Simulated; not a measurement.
CH$_{7}$BN$_{2}$

```xyz
11

B    -0.0061    0.0031   -0.0450
C    -0.0089    0.0383    1.5463
H    -1.0192    0.0631    1.9720
H     0.4927   -0.8479    1.9584
H     0.5299    0.9121    1.9350
N     1.2140    0.2078   -0.7482
H     1.3042    0.1794   -1.7535
H     2.0860    0.3861   -0.2749
N    -1.2139   -0.2469   -0.7518
H    -2.0917   -0.3947   -0.2792
H    -1.2870   -0.3004   -1.7577
```

Method: RKS B3LYP-D4/6-31G*.

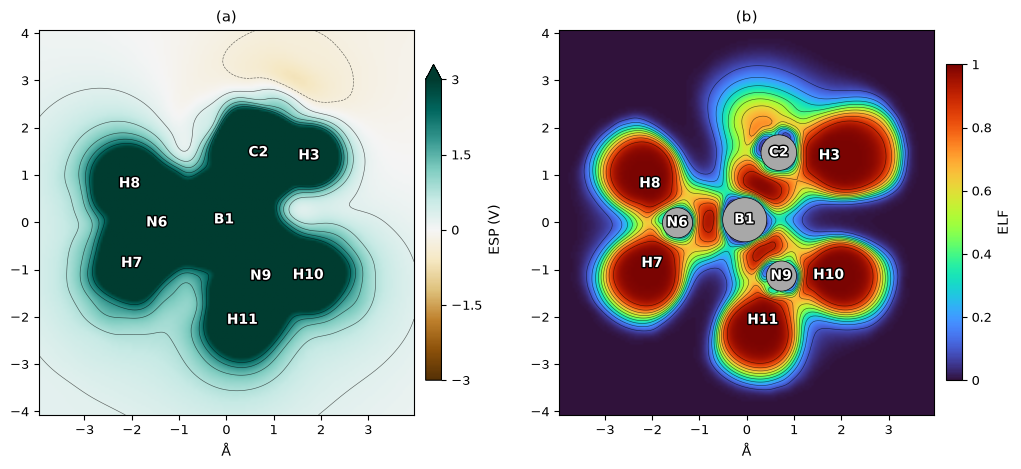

Figure 1. (a) electrostatic potential; (b) ELF on the plane of atoms C2, B1 and N6. Grey discs cover the atomic cores in the ELF map.

Question: Interpret the plot.

Answer:
- The section cuts through B, C, H and N sites.
- B–N (1.42 Å): the ELF peaks at about 0.95 between the atoms (a polar covalent bond).
- C–B (1.59 Å): the ELF peaks at about 1 between the atoms, as expected for a shared electron pair.
- N–H (1.01 Å): the ELF climbs to about 1 towards the hydrogen, as it does in any bond to H: a covalent bond by its length.
- C–H (1.10 Å): the ELF climbs to about 1 towards the hydrogen; a covalent bond by its length.
- In this plane, outside the dense part of the molecule, the potential is most negative (−0.7 V) near C2.

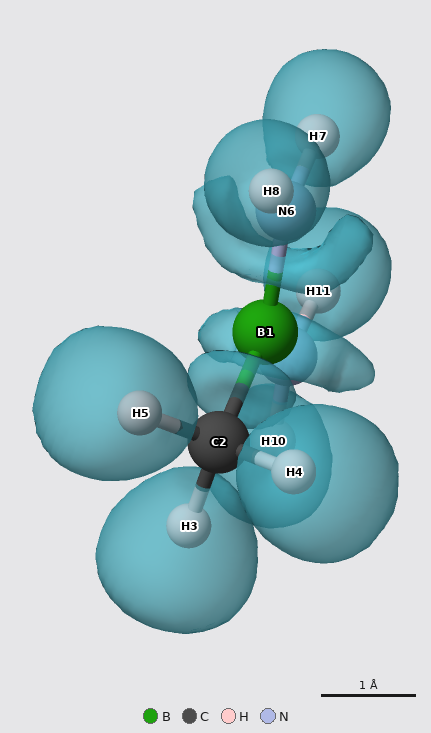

Figure 2. Isosurface of the ELF at 0.85 (cyan), seen at an oblique angle. Only the valence region is drawn (cores and ρ < 0.01 e/Å³ removed).

Question: Identify the bonds, lone pairs and shells in this picture.

Answer: The ELF exceeds this value in one region between bonded B–C atoms (shared pairs), two regions between bonded B–N atoms (shared pairs) and seven regions around hydrogen nuclei.

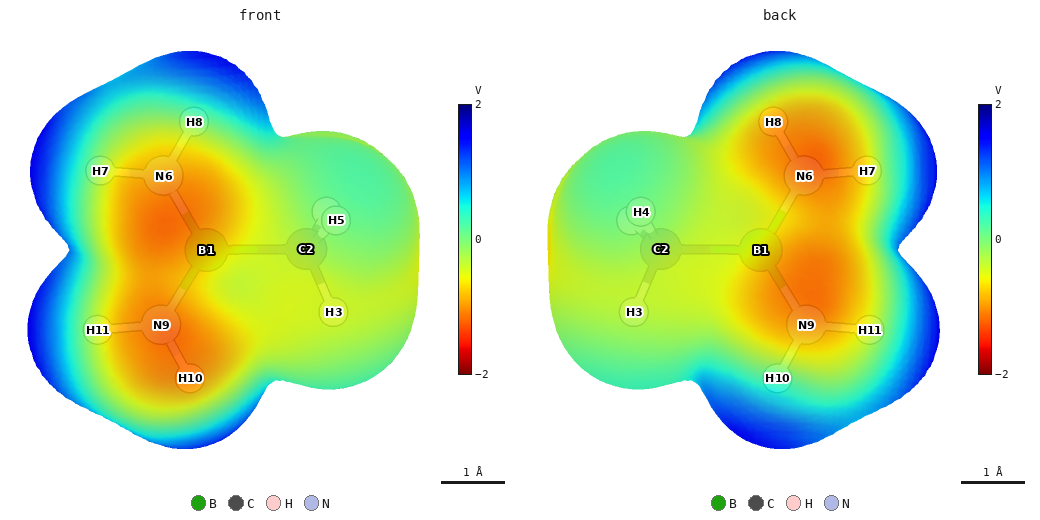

Figure 3. The molecular electrostatic potential painted on the density surface at 0.002 e/bohr³, seen from the front and from behind; the colour scale runs from red (negative) to blue (positive).

Question: Where is the surface potential most negative and most positive?

Answer: The most negative region (about −1.2 V) lies over N6 and N9, the most positive (about +1.5 V) over H7, H8, H10 and H11.

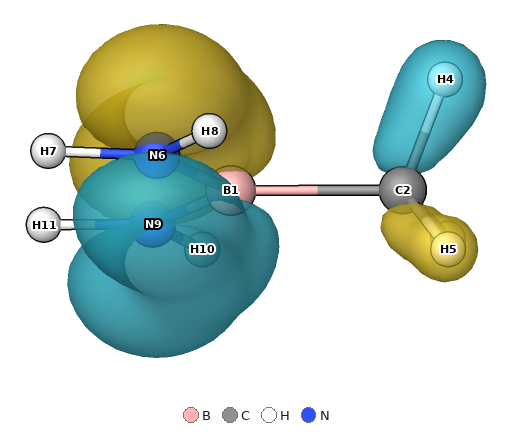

Figure 4. The HOMO−1 at ±0.15 Å⁻³ᐟ² (yellow and cyan are the two phases), seen from one side.

Question: Describe this orbital and give its energy.

Answer: Its weight (Hirshfeld) is mainly on N9 (about 35 %), N6 (about 30 %) and B1 (about 20 %). Its energy is −7.65 eV.

Timing: the B3LYP-D4/6-31G* relaxation behind this (11 atoms in its input) took 35 s of wall time on one thread of AMD EPYC 7R43 (Zen 3), with a peak memory of 0.16 GiB. Launch command: `dft run input.yaml --threads 1 --pin off --max-ram 2048MiB --backend cpu --events-out ev --progress --plain --runs-dir out`. The host was shared with other jobs. The program was a development build.
